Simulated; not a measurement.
## Electronic structure of ClF4H5OSi2 in real space

Input file:

```
crystal:
  periodic: [false, false, false]
  atoms:
    - {symbol: Si, position_ang: [-0.416452, 0.359599, 1.321975]}
    - {symbol: O, position_ang: [0.070591, -0.064579, -0.254072]}
    - {symbol: Si, position_ang: [-0.929271, 0.173951, -1.638062]}
    - {symbol: F, position_ang: [-1.836406, 0.906147, 0.778631]}
    - {symbol: F, position_ang: [0.125592, 1.704798, 1.928979]}
    - {symbol: F, position_ang: [-0.959866, -0.775200, 2.265205]}
    - {symbol: H, position_ang: [2.245187, -0.883266, 0.601376]}
    - {symbol: Cl, position_ang: [1.804711, -0.519782, 2.028355]}
    - {symbol: H, position_ang: [1.117016, -0.538238, -0.481947]}
    - {symbol: F, position_ang: [2.180085, -0.996144, -0.537858]}
    - {symbol: H, position_ang: [-1.185143, 1.615132, -1.804382]}
    - {symbol: H, position_ang: [-0.063341, -0.348969, -2.717517]}
    - {symbol: H, position_ang: [-2.152702, -0.633548, -1.490784]}
basis:
  gaussian: {orbitals: def2-TZVPP}
hamiltonian: {xc: pbe0, dispersion: d4}
output: {orbitals: {seedname: orbitals}}
```

Launched as:

```sh
dft run in.yaml --threads 4 --pin off --events-out ev --progress --plain --max-ram 46080MiB --backend cuda --devices 0, --max-vram 37GiB
```

A transition-state structure; geometry: PBE0-D4/def2-TZVP.

Theory: RKS PBE0-D4/def2-TZVPP.

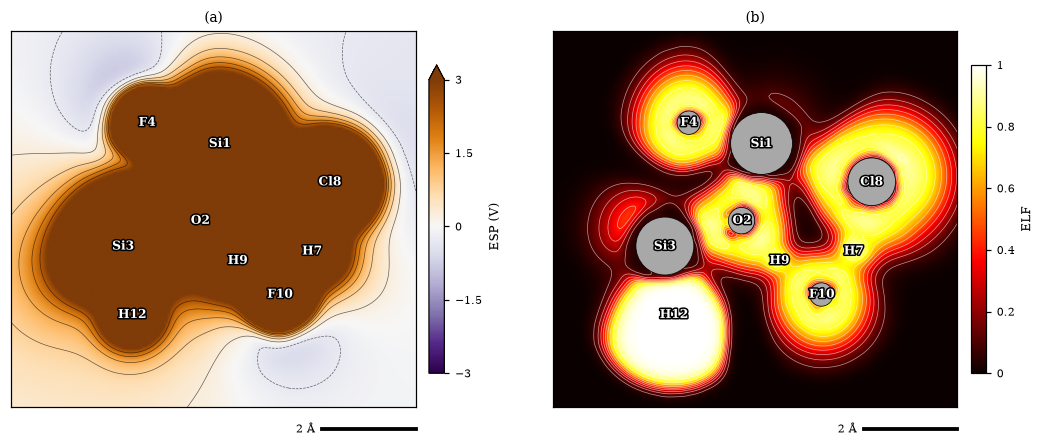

Figure 1. (a) molecular electrostatic potential; (b) ELF on the plane of atoms Si1, O2 and Si3. Grey discs cover the atomic cores in the ELF map.

Interpret the plot.

The section cuts through Si, O, F, H and Cl sites.
F10···H7 (1.15 Å): the ELF peaks at about 0.85 between the atoms.
Si–O (1.70 Å): the ELF peaks at about 0.90 between the atoms, as expected for a polar covalent bond.
O–H (1.17 Å): the ELF peaks at about 0.90 between the atoms.
Si–F (1.62 Å): the ELF peaks at about 0.85 in the valence shell of F, 0.6 Å from its nucleus, and is about 0.50 at the midpoint.
Si–H (1.48 Å): the ELF climbs to about 1 towards the hydrogen, as it does in any bond to H.
The ELF also peaks beside F10, Cl8 and F4, away from the bonds: lone-pair regions.
In this plane, outside the dense part of the molecule, the potential is most negative (−0.8 V) near F4.

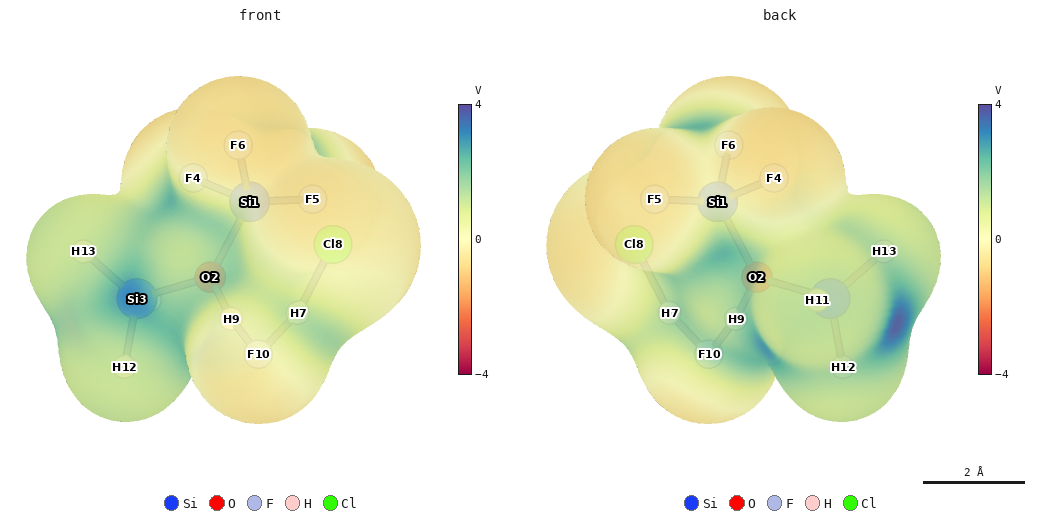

Figure 2. The molecular electrostatic potential painted on the density surface at 0.004 e/bohr³, seen from the front and from behind; red is negative and blue positive.

Describe the electrostatic potential map.

The most negative region (about −0.8 V) lies over F4, F5 and F6, the most positive (about +3.4 V) over Si3. Cl8 shows a σ-hole: about +0.1 V at the tip opposite its bond, against about −0.4 V on its flanks.

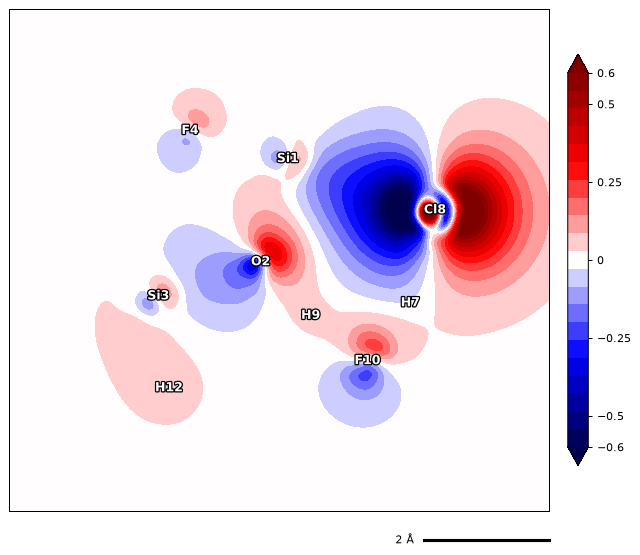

Figure 3. The HOMO−1 on the plane of atoms Si1, O2 and Si3 (values in Å⁻³ᐟ²; the overall sign is arbitrary).

Describe this orbital and give its energy.

By Hirshfeld shares it lies mainly on Cl8 (about 75 %); largely a lone pair of Cl8. Its energy is −9.81 eV.

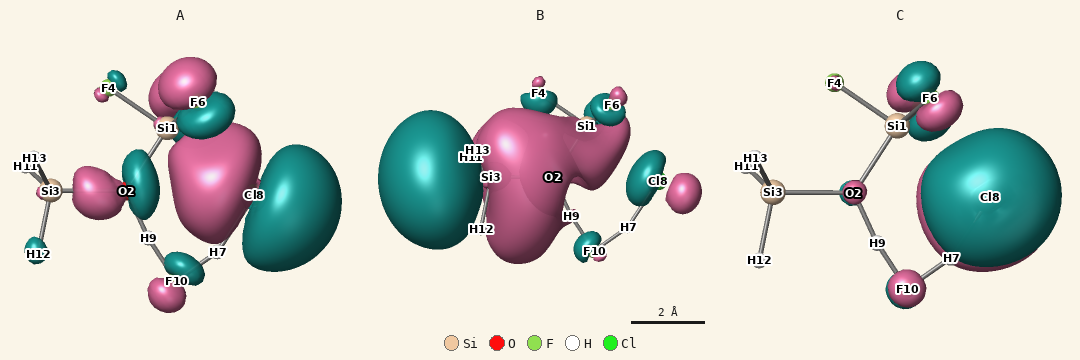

Figure 4. Three frontier orbitals at ±0.06 Å⁻³ᐟ² (teal and pink are the two phases), in no order.

Order the three orbitals by energy and name them.

A is the HOMO−1 (−9.81 eV). By Hirshfeld shares it lies mainly on Cl8 (about 75 %); largely a lone pair of Cl8. C is the HOMO (−9.13 eV). By Hirshfeld shares it lies mainly on Cl8 (about 90 %); largely a lone pair of Cl8. B is the LUMO (−0.96 eV). By Hirshfeld shares it lies mainly on Si3 (about 50 %), Si1 (about 10 %), O2 (about 10 %), H11 (about 5 %), H13 (about 5 %) and H12 (about 5 %).

What is the HOMO–LUMO gap?

8.17 eV between the orbital energies.

Timing: the PBE0-D4/def2-TZVPP run behind this (13 atoms in its input) took 2.2 s on one NVIDIA H100 GPU, with 4 threads of AMD EPYC 7R13. The host and GPU were shared, and the program was a development build.
